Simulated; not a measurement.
# Quasiparticle gap of Si2MoN4 (MoSi2N4 type monolayer), part 2 of 3

Wanted: the fundamental gap of Si2MoN4 (MoSi2N4 type monolayer) with a many-body correction, and what it costs.

PBEsol, then G0W0 on it, plane waves, PAW. Known limits of the many-body steps: not at the basis limit; coarse mesh for a sheet; no spin-orbit coupling.

So far: The structure; Relaxing the structure.

### Step 3. The PBEsol band structure

Levels along a band path, at the cheap level, show where the edges lie and whether the meshes to come will hold them.

This step: DFT, PBEsol, plane waves, PAW; PAW set soft_1.

The cell differs from the one that the last finished run ended in (c 41.200 → 37.100 Å).

The input, input.yaml:

```yaml
crystal:
  lattice:
    - [2.8780340229, 0.0, 0.0]
    - [-1.4390170115, 2.4924505768, 0.0]
    - [0.0, 0.0, 37.1]
  atoms:
    - { symbol: Mo, position: [0.0, 0.0, 0.5] }
    - { symbol: "N", position: [0.3333333333, 0.6666666667, 0.5332612056] }
    - { symbol: "N", position: [0.3333333333, 0.6666666667, 0.4667387944] }
    - { symbol: Si, position: [0.3333333333, 0.6666666667, 0.5800318078] }
    - { symbol: Si, position: [0.3333333333, 0.6666666667, 0.4199681922] }
    - { symbol: "N", position: [0.6666666667, 0.3333333333, 0.593824925] }
    - { symbol: "N", position: [0.6666666667, 0.3333333333, 0.406175075] }
  periodic: [true, true, false]
kpoints:
  mp_grid: { grid: [9, 9, 1] }
  band_path:
    path:
      - [0, 0, 0]
      - [0.5, 0, 0]
      - [0.3333333333333, 0.3333333333333, 0]
      - [0, 0, 0]
    npoints: 10
hamiltonian:
  xc: pbesol
  pseudopotentials: { kind: paw, paw: { folder: soft_1 }, xc_functional: pbe }
scf:
  occupations: { method: fermi_dirac, width: 0.02 }
  n_extra_bands: 6
output:
  eigenvalues: true
  forces: true
  stress: true
  write_density: true
  write_potential: true
  elf: true
  volumetric_format: npy
```

The run is started by

```bash
> dft run input.yaml --threads 2 --pin off --max-ram 92160MiB --backend cuda --events-out ev --progress --plain --runs-dir out --devices 1 --max-vram 13GiB
```

Numbers of over 12 decimals in the logs are rounded to 6 here.

Log:

```text
[...]
GPUs: using 1 of 1 available (devices: 1).
[...]
GPU FFT provider: cuFFT
GPU libraries: cuBLAS 13.8.2, cuFFT 12.4.0, cuSOLVER 12.3.4
Crystal: 7 atoms, lattice volume = 266.132 Å³
Basis set: ecut = 420 eV, 5223 PW (Γ), exchange–correlation on 40×40×500 points (8 copies of the dense FFT grid, shifted against one another)
Bands: 27, of which v1, the nominal top of the filled ones, is band 21 counted from 1 (20 counted from 0)
Symmetry: 12 space group operations
[...]
k-points: 12 of 81 (time reversal used)
[...]
GPU buffer pool allocated for 100000 grid points (all kernels)
[...]
SCF iter   1: F=—  HF=-7671.175389 eV  |F-HF|=—  |Δ(HF+E_count)|=         —  Δρ=1.04e-1  dr2=3.38e1  ethr=3.10e-3  ⟨swp⟩=16.2  Hψ=3078  notcnv=0
[...]
SCF iter  11: F=-7661.928201 eV  HF=-7661.928201 eV  |F-HF|=1.82e-8  |Δ(HF+E_count)|=   6.40e-8  Δρ=2.05e-6  dr2=2.89e-8  ethr=2.38e-10  ⟨swp⟩=28.8  Hψ=5014  notcnv=0
SCF 1 converged in 11 iterations: F = -7661.928201 eV  dr2 = 2.89e-8
[...]
NSCF: frozen V_eff on 31 k-points, pencils in batches of 32, up to order 120
WARN: The output density's exchange-correlation potential varies sharply where the density is thin. Do not read a vacuum level from v_tot or v_xc, or from such a field of the output density. On a cell that repeats whose density bears no net charge and no dipole along the vacuum's axis use v_es (v_loc + v_h of the components); under efield.dipole_correction with no amplitude use v_es + v_field, which holds any externa [...]
SCF converged after 11 iterations
Free energy (F): -7661.928201 eV
[...]
Internal energy: -7661.928201 eV  (E = F + TS)
E sigma→0 (E₀):  -7661.928201 eV
Fermi energy:    -4.531044 eV
[...]
--- Forces (eV/Å), atoms counted from 1 ---
  atom   1  Mo     0.00000000    -0.00000000     0.00000000
  atom   2  N      0.00000000    -0.00000000     0.02020128
  atom   3  N      0.00000000    -0.00000000    -0.02020128
  atom   4  Si     0.00000000    -0.00000000     0.08698718
  atom   5  Si     0.00000000    -0.00000000    -0.08698718
  atom   6  N      0.00000000     0.00000000     0.03716845
  atom   7  N      0.00000000     0.00000000    -0.03716845
  max |Σ_I F_I| component: 3.89e-16 eV/Å
--- 2D stress c σ (N/m, compression-positive) ---
        3.291772       0.000000       0.000000
        0.000000       3.291772       0.000000
        0.000000       0.000000       0.000000
  P = ½ c Tr σ = 3.2918 N/m
--- Band table (eV; the first three rows and the last of 12) ---
  k-point 0: bands = [... 17 lower, -8.0668, -8.0668, -7.7987, -5.4136, -2.5556, -2.5556, -2.2553, -2.2553, ... 2 higher]
  k-point 1: bands = [... 17 lower, -8.3326, -8.3038, -7.5922, -5.6818, -2.7313, -2.6006, -2.3279, -1.9202, ... 2 higher]
  k-point 2: bands = [... 17 lower, -8.7347, -8.6495, -7.7259, -6.4325, -2.6587, -2.6446, -2.0436, -1.2107, ... 2 higher]
  k-point 11: bands = [... 17 lower, -8.5205, -8.0707, -7.6993, -5.7795, -3.6346, -1.2161, -0.3812, -0.2493, ... 2 higher]
```

It took 7 s on 1 × NVIDIA H100 80GB HBM3 (shared by 6 runs) with 2 threads of AMD EPYC 7R13 (Zen 3), shared host; peak memory 0.99 GiB; 5.7 s of CPU time.

The column dr2 measures how far the density is from self-consistency, as an energy; F and HF (Harris–Foulkes) agree once it is small.

This step gave:

```
filled bands                    : 21
gap                             : 1.779 eV
valence top at                  : Γ
conduction bottom at            : K
least direct gap                : 2.145 eV
cell height                     : 37.1 Å
thickness between outer atoms   : 6.962 Å
ionisation potential (top face) : 5.414 eV
electron affinity (top face)    : 3.635 eV
```

The gap is indirect, with the least direct gap 0.37 eV higher.

Electronic bands along the path, in eV, zero at the top of the highest nominally filled band:

| point | band 18 | band 19 | band 20 | band 21 | band 22 | band 23 | band 24 | band 25 |
| --- | --- | --- | --- | --- | --- | --- | --- | --- |
| Γ | -2.65 | -2.65 | -2.39 | 0.00 | 2.86 | 2.86 | 3.16 | 3.16 |
| M | -2.81 | -2.03 | -1.97 | -1.07 | 2.33 | 2.85 | 3.21 | 3.57 |
| K | -3.11 | -2.66 | -2.29 | -0.37 | 1.78 | 4.20 | 5.03 | 5.16 |
| Γ | -2.65 | -2.65 | -2.39 | 0.00 | 2.86 | 2.86 | 3.16 | 3.16 |

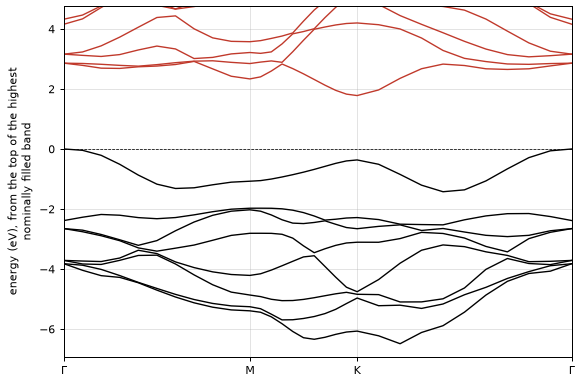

Electronic bands along the path; lines of filled and empty bands in two colours.

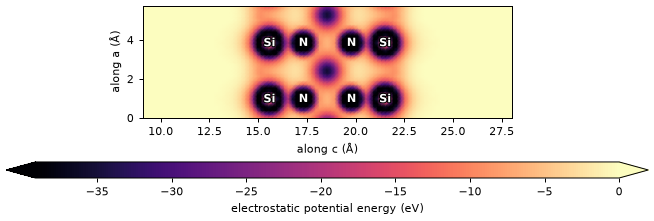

Electrostatic potential energy in the ca plane at fractional y = 0.667, with atoms of N and Si within 0.2 Å of it. With pseudopotentials it is smooth inside the atoms' cores, unlike the true potential. The far vacuum is left out of the map.

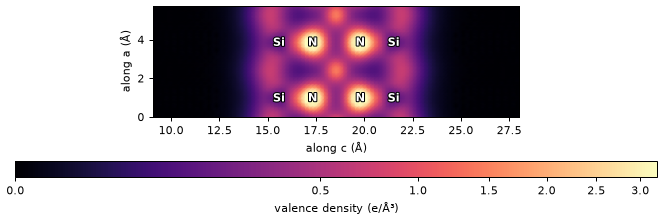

Valence density in the ca plane at fractional y = 0.667, with atoms of N and Si within 0.2 Å of it. It is the smooth field of the valence electrons, not physical close to the nuclei. The colour scale is stretched toward low values. The far vacuum is left out of the map.

### Step 4. One-shot GW

Now the one-shot GW correction: screening in the RPA, then the self-energy of the levels asked for. This step takes PAW set soft_1 files.

This step: G0W0 on PBEsol, plane waves, PAW; PAW set soft_1.

input.yaml, the sections that differ from step 3:

```yaml
kpoints:
  mp_grid: { grid: [9, 9, 1] }
scf:
  occupations: { method: fixed }
  convergence: { dr2_threshold: 1.0e-10 }
gw:
  n_empty_bands: 316
  ecut_chi: 65.0
  qp_bands: [v2, c2]
  qp_kpoints: band_edges
  screening: { model: contour_deformation }
# crystal, hamiltonian: as in step 3
# output: removed
```

Log:

```text
GPUs: using 1 of 1 available (devices: 1).
[...]
GPU FFT provider: cuFFT
GPU libraries: cuBLAS 13.8.2, cuFFT 12.4.0, cuSOLVER 12.3.4
Crystal: 7 atoms, lattice volume = 266.132 Å³
Basis set: ecut = 420 eV, 5223 PW (Γ)
Bands: 28, of which v1, the nominal top of the filled ones, is band 21 counted from 1 (20 counted from 0)
Symmetry: 12 space group operations
[...]
k-points: 12 of 81 (time reversal used)
[...]
GPU buffer pool allocated for 100000 grid points (all kernels)
[...]
SCF iter   1: F=—  HF=-7671.174747 eV  |F-HF|=—  |Δ(HF+E_count)|=         —  Δρ=1.04e-1  dr2=3.38e1  ethr=3.10e-3  ⟨swp⟩=8.3  Hψ=2339  notcnv=0  defer=58
[...]
SCF iter  14: F=-7661.928161 eV  HF=-7661.928161 eV  |F-HF|=7.19e-11  |Δ(HF+E_count)|=  5.13e-10  Δρ=9.60e-8  dr2=2.60e-11  ethr=1.00e-12  ⟨swp⟩=22.2  Hψ=2841  notcnv=0
SCF 1 converged in 14 iterations: F = -7661.928161 eV  dr2 = 2.60e-11
[...]
the band table was solved once the SCF had ended and its energy, with any forces and stress, was formed, with the checks that follow a solve (2455 applications of the Hamiltonian). They found nothing against the state; the energy, forces and stress were not computed again (output.eigenvalues in the input reference)
[...]
NSCF: frozen V_eff on 12 k-points
G₀W₀ screening: q 1/12
[... further progress lines ...]
[...]
SCF converged after 14 iterations
Free energy (F): -7661.928161 eV
[...]
Internal energy: -7661.928161 eV  (E = F + TS)
E sigma→0 (E₀):  -7661.928161 eV
Fermi energy:    -5.413281 eV
[...]
--- Band table (eV; the first three rows and the last of 12) ---
  k-point 0: bands = [... 17 lower, -8.0665, -8.0665, -7.7984, -5.4133, -2.5552, -2.5552, -2.2549, -2.2549, ... 3 higher]
  k-point 1: bands = [... 17 lower, -8.3322, -8.3034, -7.5919, -5.6815, -2.7310, -2.6003, -2.3275, -1.9199, ... 3 higher]
  k-point 2: bands = [... 17 lower, -8.7344, -8.6491, -7.7256, -6.4322, -2.6584, -2.6442, -2.0433, -1.2104, ... 3 higher]
  k-point 11: bands = [... 17 lower, -8.5201, -8.0704, -7.6990, -5.7792, -3.6343, -1.2158, -0.3809, -0.2489, ... 3 higher]
  ° read free of the cell's end (the report's vacuum.weakly_bound_levels)
--- G₀W₀: contour deformation, 6 samples at zero and on the imaginary axis and 2 off it, 81 q-points, 316 empty bands' worth ---
  eigenvalues of the whole cell's RPA ε∞ on this k-mesh (on a slab, of 1 + 4πα/V) = 1.2058, 3.1210, 3.1210; static W/v taken at q = 0 is 0.503129
  bands read: the sum over 337 bands ends inside a degenerate multiplet in 1 slot, whose members it reads at an even weight; the widest, k=0: bands 337 to 338 (counted from 1) at 1/2 each
  gw.qp_kpoints: band_edges: 9 of 12 stored k-points solved, in 1 pass; an edge of the gap read off the rows below is read off those points alone
    valence top: of the k-points left out ik 7 came nearest to being solved in a further pass, in band 21 (counted from 1, as in the quasiparticle table): it holds the edge there only if its correction is more favourable than any solved in that band by at least 1.127 eV; those differ by 0.232 eV
    conduction bottom: of the k-points left out ik 9 came nearest to being solved in a further pass, in band 22 (counted from 1, as in the quasiparticle table): it holds the edge there only if its correction is more favourable than any solved in that band by at least 0.876 eV; those differ by 0.186 eV
    ik  band        ε_KS         Σx   Σc(E_QP)       V_xc       Z   E_QP_lin       E_QP  E_QP is
     0    20     -7.7984   -21.1889     3.5211   -17.3098  0.7602    -8.1588    -8.1564  root
     0    21     -5.4133   -20.9622     1.2004   -19.9473  0.7621    -5.2282    -5.2278  root
     0    22     -2.5552   -15.1892    -3.8583   -20.2128  0.7532    -1.3578    -1.3900  root
     0    23     -2.5552   -15.1892    -3.8583   -20.2128  0.7532    -1.3578    -1.3900  root
     1    20     -7.5919   -21.6609     3.4750   -17.9532  0.7600    -7.8256    -7.8246  root
     1    21     -5.6815   -21.0436     1.3937   -19.8173  0.7595    -5.5145    -5.5141  root
     1    22     -2.7310   -14.4920    -3.8257   -19.4341  0.7623    -1.5874    -1.6146  root
     1    23     -2.6003   -15.3018    -3.8855   -20.3526  0.7537    -1.4031    -1.4350  root
     2    20     -7.7256   -21.4283     3.5119   -17.6155  0.7579    -8.0282    -8.0265  root
     2    21     -6.4322   -20.6290     1.5874   -19.1592  0.7538    -6.3148    -6.3145  root
     2    22     -2.6584   -15.6201    -4.0324   -20.8247  0.7542    -1.4542    -1.4863  root
     2    23     -2.6442   -14.7526    -3.8791   -19.7453  0.7609    -1.5022    -1.5306  root
     3    20     -7.6421   -21.2792     3.5150   -17.3682  0.7586    -8.0413    -8.0382  root
     3    21     -6.7285   -20.2819     1.7071   -18.6185  0.7550    -6.6848    -6.6847  root
     3    22     -2.5359   -16.2752    -4.3813   -21.8565  0.7512    -1.2999    -1.3358  root
     3    23     -2.5030   -14.2002    -4.1266   -19.4530  0.7615    -1.3457    -1.3767  root
     4    20     -7.4271   -21.3983     3.5569   -17.4028  0.7598    -7.8693    -7.8657  root
     4    21     -6.5269   -20.1439     1.6699   -18.4893  0.7617    -6.5116    -6.5116  root
     4    22     -2.9705    -8.7592    -4.1769   -13.9503  0.7990    -1.9377    -1.9563  root
     4    23     -2.5204   -10.0978    -4.2630   -15.4536  0.7860    -1.4022    -1.4276  root
     5    20     -7.5875   -21.8280     3.4773   -18.1574  0.7585    -7.7816    -7.7809  root
     5    21     -6.2140   -20.8684     1.5707   -19.4331  0.7552    -6.0789    -6.0786  root
     5    22     -2.7634   -14.8965    -3.8524   -19.8705  0.7608    -1.6143    -1.6418  root
     5    23     -2.5604   -15.3776    -3.9778   -20.5114  0.7543    -1.3720    -1.4044  root
     8    20     -7.4193   -21.5520     3.5838   -17.5413  0.7594    -7.8497    -7.8463  root
     8    21     -6.3222   -20.6832     1.6265   -19.1547  0.7608    -6.2243    -6.2241  root
     8    22     -2.6312   -16.9112    -4.2195   -22.3092  0.7478    -1.4162    -1.4527  root
     8    23     -2.4139    -9.2973    -4.3185   -14.6713  0.7913    -1.3363    -1.3586  root
    10    20     -7.7647   -21.4235     3.6197   -17.3248  0.7562    -8.2481    -8.2436  root
    10    21     -6.1558   -20.9051     1.4000   -19.6867  0.7597    -5.9747    -5.9742  root
    10    22     -3.1101   -17.1830    -3.6315   -21.9550  0.7534    -1.9413    -1.9696  root
    10    23     -1.4019   -16.0461    -5.0352   -22.2595  0.7346    -0.1728    -0.2237  root
    11    20     -7.6990   -21.0090     3.2692   -17.2421  0.7589    -8.2015    -8.1966  root
    11    21     -5.7792   -20.8284     1.0468   -20.0292  0.7631    -5.5323    -5.5315  root
    11    22     -3.6343   -17.2570    -3.2184   -21.5794  0.7586    -2.5081    -2.5304  root
    11    23     -1.2158   -15.9685    -5.1106   -22.2393  0.7325    -0.0050    -0.0556  root
```

It took 60 s on 1 × NVIDIA H100 80GB HBM3 (shared by 6 runs) with 2 threads; peak memory 1.7 GiB.

This step gave:

```yaml
bands_summed: 337
plane_waves_in_the_screening_matrix: 283
q_points_in_the_mesh: 81
g0w0_gap_on_the_mesh: 2.697 eV
k_of_the_valence_top: 0, 0, 0
k_of_the_conduction_bottom: 0.3333, 0.3333, 0
starting_gap_on_the_mesh: 1.779 eV
z_at_the_valence_top: 0.7621
z_at_the_conduction_bottom: 0.7586
least_direct_g0w0_gap_on_the_computed_points: 3.001 eV
```

The gap on the mesh goes from 1.78 eV to 2.70 eV, a correction of +0.92 eV. Between the two edge states, bare exchange in place of the xc potential would open the gap by 5.34 eV, and correlation takes back 4.42 eV.

Limits: finite bands, cutoff and mesh; coarse mesh for a sheet; no spin-orbit coupling. v1 is the top filled band, c1 the lowest empty one. The levels before and after the correction (eV, zero at the valence-band top of each column):

|  | conduction bottom | valence top |
| --- | --- | --- |
| Kohn-Sham | 1.78 | 0.00 |
| G0W0 | 2.70 | 0.00 |

|  | level | occupation | energy (eV) |
| --- | --- | --- | --- |
| Kohn-Sham | Γ v2 | 2 | -2.385 |
| Kohn-Sham | Γ v1 | 2 | 0.000 |
| Kohn-Sham | Γ c1-c2 | 0 | 2.858 |
| Kohn-Sham | (0.333 0.333 0) v2 | 2 | -2.286 |
| Kohn-Sham | (0.333 0.333 0) v1 | 2 | -0.366 |
| Kohn-Sham | (0.333 0.333 0) c1 | 0 | 1.779 |
| Kohn-Sham | (0.333 0.333 0) c2 | 0 | 4.197 |
| G0W0 | Γ v2 | 2 | -2.929 |
| G0W0 | Γ v1 | 2 | 0.000 |
| G0W0 | Γ c1-c2 | 0 | 3.838 |
| G0W0 | (0.333 0.333 0) v2 | 2 | -2.969 |
| G0W0 | (0.333 0.333 0) v1 | 2 | -0.304 |
| G0W0 | (0.333 0.333 0) c1 | 0 | 2.697 |
| G0W0 | (0.333 0.333 0) c2 | 0 | 5.172 |

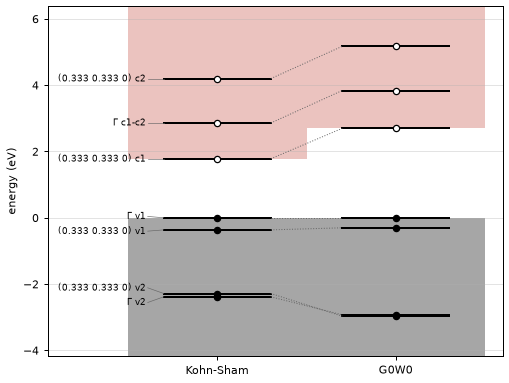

Levels before and after the correction. Shaded: valence and conduction bands. Filled marks are occupied levels, open marks empty ones.

How the two edges are built up, in eV (the quasiparticle level is the starting level plus Σx plus Σc less Vxc):

| run | edge | start | Σx | Σc | Vxc | Z | QP |
| --- | --- | --- | --- | --- | --- | --- | --- |
| G0W0 | valence top | -5.41 | -20.96 | 1.20 | -19.95 | 0.76 | -5.23 |
| G0W0 | conduction bottom | -3.63 | -17.26 | -3.22 | -21.58 | 0.76 | -2.53 |

(Part 2 of 3 ends here.)

[Paths, hosts, dates, memory and timing lines, banners, echoed tables and standing remarks are left out of the program output.]

[Logs are printed without paths, hosts, clocks, repeated set-up lines and the standing remarks that a program may print on its own settings, such as how far it seeks lower states.]

[Runs of the session that timed out or met a known fault of the program may be left out.]

[Cells called generated may have been cut or substituted from an entry of the Crystallography Open Database or the Materials Project.]

[Hosts, paths, dates, database ids (printed as entryN), source tags and the programs' standing remarks are cut or masked in the printed files.]
